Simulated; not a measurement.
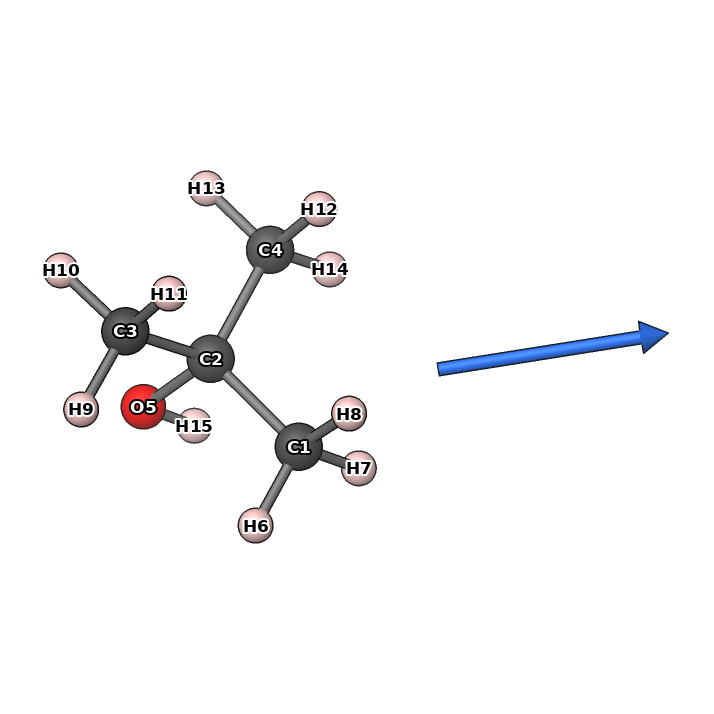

The arrow beside the molecule shows the direction of the dipole moment, from the negative to the positive end (its length means nothing). Computed geometry: PBE0-D4/def2-TZVP optimisation. Properties computed with RKS PBE0-D4/def2-TZVP.

How large is the dipole moment?

1.54 D; it points from the side of H9, H10 to the side of H7, H8, H12, H14 (the outermost atoms at the two ends).

The PBE0-D4/def2-TZVP vibrational analysis behind this (15 atoms in its input) needed 4.1 min on 4 threads of Arm Neoverse V1. The host was shared, and the program was a development build.
